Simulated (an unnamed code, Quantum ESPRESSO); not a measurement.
**YHf (Pm-3m): faulty phonon inputs**

Aim: a sound run on YHf (Pm-3m), then inputs with one fault each.

Main program and level: Quantum ESPRESSO 7.5; DFT LDA, scalar-relativistic, plane waves, JTH PAW pseudopotentials.

The structure was built from a prototype and need not be the compound's stable phase.

## (1) Set-up

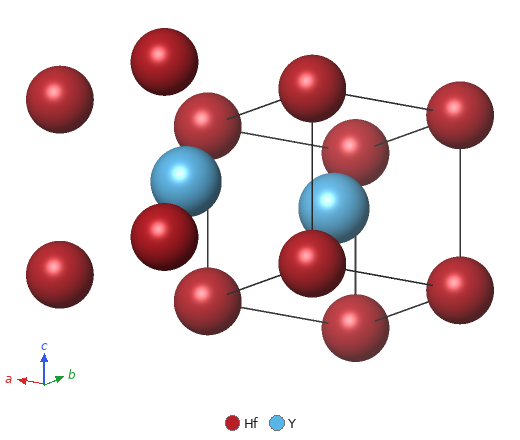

The cell as given, from a free direction (hafnium red, yttrium blue). 2×1×1 cells are drawn. Some periodic images of atoms are drawn too.

## (2) Ground state

The response is built on this ground state, so it is converged far tighter than an energy would need. Occupations are smeared.

Input file scf.in:

```
&control
   calculation = 'scf'
   prefix = 'x'
   outdir = './tmp'
   pseudo_dir = './pseudo'
   tprnfor = .true.
   tstress = .true.
/
&system
   ibrav = 0
   nat = 2
   ntyp = 2
   ecutwfc = 40.0
   ecutrho = 200.0
   occupations = 'smearing'
   smearing = 'gaussian'
   degauss = 0.02
/
&electrons
   conv_thr = 1.0d-12
   mixing_beta = 0.7
   electron_maxstep = 100
/
ATOMIC_SPECIES
 Hf    178.4900  Hf.upf
 Y      88.9058  Y.upf
CELL_PARAMETERS angstrom
     3.647002944    0.000000000    0.000000000
     0.000000000    3.647002944    0.000000000
     0.000000000    0.000000000    3.647002944
ATOMIC_POSITIONS crystal
 Hf     0.000000000   0.000000000   0.000000000
 Y      0.500000000   0.500000000   0.500000000
K_POINTS automatic
 8 8 8 0 0 0
```

The run is started by

```
OMP_NUM_THREADS=1 mpirun -n 4 pw.x -nk 4 -in scf.in > scf.out
```

Output:

```text
[banners, grids, parts of the stress and lines that vanish by symmetry left out]
Program PWSCF v.7.5
     file Hf.upf: wavefunction(s)  5S 5P 6P 5D 0D renormalized
     file Y.upf: wavefunction(s)  5S 5P 4D 0D renormalized
[...]
kinetic-energy cutoff     =      40.0000  Ry
     charge density cutoff     =     200.0000  Ry
     scf convergence threshold =      1.0E-12
[...]
Exchange-correlation= SLA PW NOGX NOGC
                           (   1   4   0   0   0   0   0)
[...]
48 Sym. Ops., with inversion, found
[...]
number of k points=    35  Gaussian smearing, width (Ry)=  0.0200
[...]
c_bands:  1 eigenvalues not converged
[...]
End of self-consistent calculation
[...]
the Fermi energy is    13.1000 ev
!    total energy              =    -953.08375440 Ry
[...]
convergence has been achieved in  11 iterations
[...]
atom    1 type  1   force =     0.00000000    0.00000000    0.00000000
     atom    2 type  2   force =     0.00000000    0.00000000    0.00000000
     Total force =     0.000000     Total SCF correction =     0.000000
[...]
total   stress  (Ry/bohr**3)                   (kbar)     P=       -0.77
[...]
XML data file, charge density, pseudopotentials, collected wavefunctions

   JOB DONE.
```

Wall time 5.9 s (4 MPI ranks of Arm Neoverse V1, shared host).

Numbers from this step:

| Property | Result |
| --- | --- |
| volume per atom | 24.25 Å³ |
| pressure | -0.077 GPa |
| gap on the k-mesh | 0 eV |

The cell stands at -0.077 GPa, close enough for phonons.

## (3) Phonons on a q mesh

Linear response treats each wavevector in the unit cell, with no supercell; the 2×2×2 mesh fixes the range of the force constants to be had.

Input file ph.in:

```
phonons
&inputph
   prefix = 'x'
   outdir = './tmp'
   fildyn = 'x.dyn'
   tr2_ph = 1.0d-18
   alpha_mix(1) = 0.4
   nmix_ph = 8
   ldisp = .true.
   nq1 = 2
   nq2 = 2
   nq3 = 2
/
```

The run is started by

```
OMP_NUM_THREADS=1 mpirun -n 4 ph.x -nk 4 -in ph.in > ph.out
```

Output:

```text
[banners, grids, parts of the stress and lines that vanish by symmetry left out]
[banner, memory and clock lines left out]
Program PHONON v.7.5

     ./tmp/x.save/

     file Hf.upf: wavefunction(s)  5S 5P 6P 5D 0D renormalized
     file Y.upf: wavefunction(s)  5S 5P 4D 0D renormalized

     IMPORTANT: XC functional enforced from input :
     Exchange-correlation= PW
                           (   1   4   0   0   0   0   0)
     Any further DFT definition will be discarded
     Please, verify this is what you really want

     G-vector sticks info

     Check: negative core charge=   -0.000019
     Reading collected, re-writing distributed wavefunctions in ./tmp/

     Dynamical matrices for ( 2, 2, 2)  uniform grid of q-points
     (   4 q-points):
       N         xq(1)         xq(2)         xq(3)
       1   0.000000000   0.000000000   0.000000000
       2   0.000000000   0.000000000  -0.500000000
       3   0.000000000  -0.500000000  -0.500000000
       4  -0.500000000  -0.500000000  -0.500000000

     Number and degeneracy of irreps per q-point
       N         xq(1)         xq(2)         xq(3)   N irreps
       1   0.000000000   0.000000000   0.000000000       2
        3   3
       2   0.000000000   0.000000000  -0.500000000       4
        1   2   1   2
       3   0.000000000  -0.500000000  -0.500000000       4
        1   1   2   2
       4  -0.500000000  -0.500000000  -0.500000000       2
        3   3

     Calculation of q =    0.0000000   0.0000000   0.0000000

     phonons

     bravais-lattice index     =            0
     lattice parameter (alat)  =       6.8918  a.u.
     unit-cell volume          =     327.3444 (a.u.)^3
     number of atoms/cell      =            2
     number of atomic types    =            2
     kinetic-energy cut-off    =      40.0000  Ry
     charge density cut-off    =     200.0000  Ry
     convergence threshold     =      1.0E-18
     beta                      =       0.4000
     number of iterations used =            8
     Exchange-correlation= PW
                           (   1   4   0   0   0   0   0)

     celldm(1)=    6.89184  celldm(2)=    0.00000  celldm(3)=    0.00000
     celldm(4)=    0.00000  celldm(5)=    0.00000  celldm(6)=    0.00000

     crystal axes: (cart. coord. in units of alat)
               a(1) = (  1.0000  0.0000  0.0000 )
               a(2) = (  0.0000  1.0000  0.0000 )
               a(3) = (  0.0000  0.0000  1.0000 )

     reciprocal axes: (cart. coord. in units 2 pi/alat)
               b(1) = (  1.0000  0.0000  0.0000 )
               b(2) = (  0.0000  1.0000  0.0000 )
               b(3) = (  0.0000  0.0000  1.0000 )

     Atoms inside the unit cell:

     Cartesian axes

     site n.  atom      mass           positions (alat units)
        1  Hf    178.4900   tau(    1) = (    0.00000    0.00000    0.00000  )
        2  Y      88.9058   tau(    2) = (    0.50000    0.50000    0.50000  )

     Computing dynamical matrix for
                    q = (   0.0000000   0.0000000   0.0000000 )

     49 Sym.Ops. (with q -> -q+G )

     G cutoff =  240.6247  (  15515 G-vectors)     FFT grid: ( 32, 32, 32)
     G cutoff =  192.4998  (  11075 G-vectors)  smooth grid: ( 27, 27, 27)

     number of k points=    35  Gaussian smearing, width (Ry)=  0.0200

     PseudoPot. # 1 for Hf read from file:
     ./pseudo/Hf.upf
     Pseudo is Projector augmented-wave + core cor, Zval = 12.0
     Shape of augmentation charge: SINC**2
     Using radial grid of 1119 points,  6 beta functions with:
                l(1) =   0
                l(2) =   0
                l(3) =   1
                l(4) =   1
                l(5) =   2
                l(6) =   2
     Q(r) pseudized with 0 coefficients

     PseudoPot. # 2 for Y  read from file:
     ./pseudo/Y.upf
     Pseudo is Projector augmented-wave + core cor, Zval = 11.0
     Shape of augmentation charge: BESSEL
     Using radial grid of 1070 points,  6 beta functions with:
                l(1) =   0
                l(2) =   0
                l(3) =   1
                l(4) =   1
                l(5) =   2
                l(6) =   2
     Q(r) pseudized with 0 coefficients

     Mode symmetry, O_h (m-3m)  point group:

     Atomic displacements:
     There are    2 irreducible representations

     Representation     1      3 modes -  To be done

     Representation     2      3 modes -  To be done

     Alpha used in Ewald sum =   1.9000

     Representation #   1 modes #   1   2   3

     Self-consistent Calculation
      iter #   1   av.it.:   7.3
      thresh= 1.000E-02 alpha_mix =  0.400 |ddv_scf|^2 =  3.012E-06
      iter #   2   av.it.:  12.7
      thresh= 1.736E-04 alpha_mix =  0.400 |ddv_scf|^2 =  4.946E-08
      iter #   3   av.it.:  13.3
      thresh= 2.224E-05 alpha_mix =  0.400 |ddv_scf|^2 =  5.799E-09
      iter #   4   av.it.:  13.6
      thresh= 7.615E-06 alpha_mix =  0.400 |ddv_scf|^2 =  2.207E-10
      iter #   5   av.it.:  13.9
      thresh= 1.486E-06 alpha_mix =  0.400 |ddv_scf|^2 =  8.329E-12
      iter #   6   av.it.:  13.2
      thresh= 2.886E-07 alpha_mix =  0.400 |ddv_scf|^2 =  3.590E-13
      iter #   7   av.it.:  12.1
      thresh= 5.992E-08 alpha_mix =  0.400 |ddv_scf|^2 =  1.588E-14
      iter #   8   av.it.:  14.7
      thresh= 1.260E-08 alpha_mix =  0.400 |ddv_scf|^2 =  8.249E-17
      iter #   9   av.it.:  14.2
      thresh= 9.082E-10 alpha_mix =  0.400 |ddv_scf|^2 =  2.430E-18
      iter #  10   av.it.:  14.1
      thresh= 1.559E-10 alpha_mix =  0.400 |ddv_scf|^2 =  2.674E-20

     End of self-consistent calculation

     Convergence has been achieved

     Representation #   2 modes #   4   5   6

     Self-consistent Calculation
      iter #   1   av.it.:   7.5
      thresh= 1.000E-02 alpha_mix =  0.400 |ddv_scf|^2 =  3.378E-06
      iter #   2   av.it.:  12.9
      thresh= 1.838E-04 alpha_mix =  0.400 |ddv_scf|^2 =  5.685E-08
      iter #   3   av.it.:  13.2
      thresh= 2.384E-05 alpha_mix =  0.400 |ddv_scf|^2 =  8.768E-09
      iter #   4   av.it.:  13.6
      thresh= 9.364E-06 alpha_mix =  0.400 |ddv_scf|^2 =  2.001E-10
[...]
End of self-consistent calculation

     Convergence has been achieved

     Number of q in the star =    1
     List of q in the star:
          1   0.000000000   0.000000000   0.000000000

     Diagonalizing the dynamical matrix

     q = (    0.000000000   0.000000000   0.000000000 )

 **************************************************************************
     freq (    1) =       0.057976 [THz] =       1.933879 [cm-1]
     freq (    2) =       0.057976 [THz] =       1.933879 [cm-1]
     freq (    3) =       0.057976 [THz] =       1.933879 [cm-1]
     freq (    4) =       4.448522 [THz] =     148.386729 [cm-1]
     freq (    5) =       4.448522 [THz] =     148.386729 [cm-1]
     freq (    6) =       4.448522 [THz] =     148.386729 [cm-1]
 **************************************************************************

     Mode symmetry, O_h (m-3m)  point group:

     freq (   1-   3) =          1.9  [cm-1]   --> T_1u G_15  G_4- I
     freq (   4-   6) =        148.4  [cm-1]   --> T_1u G_15  G_4- I

     Calculation of q =    0.0000000   0.0000000  -0.5000000
     [... set-up and bands at k+q left out ...]

     Mode symmetry, D_4h(4/mmm) point group:

     Atomic displacements:
     There are    4 irreducible representations

     Representation     1      1 modes -  To be done

     Representation     2      2 modes -  To be done

     Representation     3      1 modes -  To be done

     Representation     4      2 modes -  To be done

     Message from routine init_vloc:
     Interpolation table for Vloc re-allocated

     Alpha used in Ewald sum =   1.9000

     Representation #   1 mode #   1

     Self-consistent Calculation

[...]
End of self-consistent calculation

     Convergence has been achieved

     Representation #   2 modes #   2   3

     Self-consistent Calculation

[...]
End of self-consistent calculation

     Convergence has been achieved

     Representation #   3 mode #   4

     Self-consistent Calculation

[...]
End of self-consistent calculation

     Convergence has been achieved

     Representation #   4 modes #   5   6

     Self-consistent Calculation

[...]
End of self-consistent calculation

     Convergence has been achieved

     Number of q in the star =    3
     List of q in the star:
          1   0.000000000   0.000000000  -0.500000000
          2   0.000000000  -0.500000000   0.000000000
          3  -0.500000000   0.000000000   0.000000000

     Diagonalizing the dynamical matrix

     q = (    0.000000000   0.000000000  -0.500000000 )

 **************************************************************************
     freq (    1) =      -0.543593 [THz] =     -18.132303 [cm-1]
     freq (    2) =       2.328618 [THz] =      77.674336 [cm-1]
     freq (    3) =       2.328618 [THz] =      77.674336 [cm-1]
     freq (    4) =       3.086229 [THz] =     102.945516 [cm-1]
     freq (    5) =       3.086229 [THz] =     102.945516 [cm-1]
     freq (    6) =       3.660674 [THz] =     122.106924 [cm-1]
 **************************************************************************

     Mode symmetry, D_4h(4/mmm) point group:

     freq (   1-   1) =        -18.1  [cm-1]   --> A_2u X_4' M_4'
     freq (   2-   3) =         77.7  [cm-1]   --> E_u  X_5' M_5'
     freq (   4-   5) =        102.9  [cm-1]   --> E_g  X_5  M_5
     freq (   6-   6) =        122.1  [cm-1]   --> A_1g X_1  M_1

     Calculation of q =    0.0000000  -0.5000000  -0.5000000
     [... set-up and bands at k+q left out ...]

     Mode symmetry, D_4h(4/mmm) point group:

     Atomic displacements:
     There are    4 irreducible representations

     Representation     1      1 modes -  To be done

     Representation     2      1 modes -  To be done

     Representation     3      2 modes -  To be done

     Representation     4      2 modes -  To be done

     Alpha used in Ewald sum =   1.9000

     Representation #   1 mode #   1

     Self-consistent Calculation

[...]
End of self-consistent calculation

     Convergence has been achieved

     Representation #   2 mode #   2

     Self-consistent Calculation

[...]
End of self-consistent calculation

     Convergence has been achieved

     Representation #   3 modes #   3   4

     Self-consistent Calculation

[...]
End of self-consistent calculation

     Convergence has been achieved

     Representation #   4 modes #   5   6

     Self-consistent Calculation

[...]
End of self-consistent calculation

     Convergence has been achieved

     Number of q in the star =    3
     List of q in the star:
          1   0.000000000  -0.500000000  -0.500000000
          2  -0.500000000  -0.500000000   0.000000000
          3  -0.500000000   0.000000000  -0.500000000

     Diagonalizing the dynamical matrix

     q = (    0.000000000  -0.500000000  -0.500000000 )

 **************************************************************************
     freq (    1) =      -2.804249 [THz] =     -93.539672 [cm-1]
     freq (    2) =      -2.804249 [THz] =     -93.539672 [cm-1]
     freq (    3) =       2.347564 [THz] =      78.306302 [cm-1]
     freq (    4) =       2.731471 [THz] =      91.112067 [cm-1]
     freq (    5) =       4.111371 [THz] =     137.140588 [cm-1]
     freq (    6) =       4.111371 [THz] =     137.140588 [cm-1]
 **************************************************************************

     Mode symmetry, D_4h(4/mmm) point group:

     freq (   1-   2) =        -93.5  [cm-1]   --> E_u  X_5' M_5'
     freq (   3-   3) =         78.3  [cm-1]   --> B_1u X_2' M_2'
     freq (   4-   4) =         91.1  [cm-1]   --> A_2u X_4' M_4'
     freq (   5-   6) =        137.1  [cm-1]   --> E_u  X_5' M_5'

     Calculation of q =   -0.5000000  -0.5000000  -0.5000000
     [... set-up and bands at k+q left out ...]

     Mode symmetry, O_h (m-3m)  point group:

     Atomic displacements:
     There are    2 irreducible representations

     Representation     1      3 modes -  To be done

     Representation     2      3 modes -  To be done

     Alpha used in Ewald sum =   1.9000

     Representation #   1 modes #   1   2   3

     Self-consistent Calculation

[...]
End of self-consistent calculation

     Convergence has been achieved

     Representation #   2 modes #   4   5   6

     Self-consistent Calculation

[...]
iter #   4   av.it.:  13.7
      thresh= 1.001E-05 alpha_mix =  0.400 |ddv_scf|^2 =  9.003E-11

      iter #   5   av.it.:  14.2
      thresh= 9.488E-07 alpha_mix =  0.400 |ddv_scf|^2 =  9.026E-12

      iter #   6   av.it.:  14.4
      thresh= 3.004E-07 alpha_mix =  0.400 |ddv_scf|^2 =  1.005E-12

      iter #   7   av.it.:  13.1
      thresh= 1.003E-07 alpha_mix =  0.400 |ddv_scf|^2 =  1.602E-15

      iter #   8   av.it.:  14.4
      thresh= 4.003E-09 alpha_mix =  0.400 |ddv_scf|^2 =  1.824E-16

      iter #   9   av.it.:  14.4
      thresh= 1.351E-09 alpha_mix =  0.400 |ddv_scf|^2 =  8.193E-18

      iter #  10   av.it.:  13.4
      thresh= 2.862E-10 alpha_mix =  0.400 |ddv_scf|^2 =  2.862E-20

     End of self-consistent calculation

     Convergence has been achieved

     Number of q in the star =    1
     List of q in the star:
          1  -0.500000000  -0.500000000  -0.500000000

     Diagonalizing the dynamical matrix

     q = (   -0.500000000  -0.500000000  -0.500000000 )

 **************************************************************************
     freq (    1) =      -1.751014 [THz] =     -58.407545 [cm-1]
     freq (    2) =      -1.751014 [THz] =     -58.407545 [cm-1]
     freq (    3) =      -1.751014 [THz] =     -58.407545 [cm-1]
     freq (    4) =       2.700261 [THz] =      90.071025 [cm-1]
     freq (    5) =       2.700261 [THz] =      90.071025 [cm-1]
     freq (    6) =       2.700261 [THz] =      90.071025 [cm-1]
 **************************************************************************

     Mode symmetry, O_h (m-3m)  point group:

     freq (   1-   3) =        -58.4  [cm-1]   --> T_1u G_15  G_4-
     freq (   4-   6) =         90.1  [cm-1]   --> T_2g G_25' G_5+


[key lines of the parts left out:]
the Fermi energy is    13.1000 ev
```

The job ended after 8.2 min (4 MPI ranks; 33 min of CPU time).

Read from the output:

```yaml
largest_acoustic_frequency_at_the_zone_centre_before_the_sum_rule: 1.93 cm⁻¹
highest_optical_zone_centre_mode_no_lo_to_term: 148.4 cm⁻¹
lowest_optical_zone_centre_mode: 148.4 cm⁻¹
lowest_mode_on_the_q_mesh_acoustic_ones_at_the_zone_centre_apart: -93.54 cm⁻¹
```

Frequencies (cm⁻¹) at each irreducible wavevector; negative means imaginary. Frequencies by wavevector:

```tsv
q (fractions)	star	mode 1	mode 2	mode 3	mode 4	mode 5	mode 6
0 0 0	1	1.93	1.93	1.93	148.4	148.4	148.4
0 0 -0.5	3	-18.13	77.67	77.67	103	103	122.1
0 -0.5 -0.5	3	-93.54	-93.54	78.31	91.11	137.1	137.1
-0.5 -0.5 -0.5	1	-58.41	-58.41	-58.41	90.07	90.07	90.07
```

The acoustic modes at Γ come out as far as 1.9 cm⁻¹ from zero, where they should vanish, a small numerical error.

## (4) Ground state: one k-point

Edit scf.in of step 2 so:

```diff
@@ -19,5 +19,5 @@
 &electrons
-   conv_thr = 1.0d-12
+   conv_thr = 1.0d-10
    mixing_beta = 0.7
-   electron_maxstep = 100
+   electron_maxstep = 60
 /
@@ -34,2 +34,2 @@
 K_POINTS automatic
- 8 8 8 0 0 0
+ 1 1 1 0 0 0
```

The run is started by

```
OMP_NUM_THREADS=1 mpirun -n 4 pw.x -nk 1 -in scf.in > scf.out
```

Output:

```text
[banners, grids, parts of the stress and lines that vanish by symmetry left out]
[banner, memory and clock lines left out]
Program PWSCF v.7.5

[...]
kinetic-energy cutoff     =      40.0000  Ry
     charge density cutoff     =     200.0000  Ry
     scf convergence threshold =      1.0E-10
[...]
Exchange-correlation= SLA PW NOGX NOGC
                           (   1   4   0   0   0   0   0)
[...]
48 Sym. Ops., with inversion, found
[...]
number of k points=     1  Gaussian smearing, width (Ry)=  0.0200
[...]
End of self-consistent calculation
[...]
the Fermi energy is    14.5087 ev
!    total energy              =    -953.63322977 Ry
[...]
convergence has been achieved in   8 iterations
[...]
atom    1 type  1   force =     0.00000000    0.00000000    0.00000000
     atom    2 type  2   force =     0.00000000    0.00000000    0.00000000
     Total force =     0.000000     Total SCF correction =     0.000000
[...]
total   stress  (Ry/bohr**3)                   (kbar)     P=     -281.78
[...]
XML data file, charge density, pseudopotentials, collected wavefunctions
```

The job ended after 1.7 s (4 MPI ranks; 6.4 s of CPU time).

The run ended normally, but on settings that are not sound.

The fault: one k-point; the pressure is -28.18 GPa against -0.077 GPa in the sound run.

One point can't stand for the zone of a small cell; the mesh has to be converged.

(Continued in part 2 of 2.)

[Host names and launcher messages were left out of these logs when they were recorded.]

[Logs are printed without paths, hosts, clocks, repeated set-up lines and the standing remarks that a program may print on its own settings, such as how far it seeks lower states.]

[Hosts, paths, dates, database ids (printed as entryN), source tags and the programs' standing remarks are cut or masked in the printed files.]
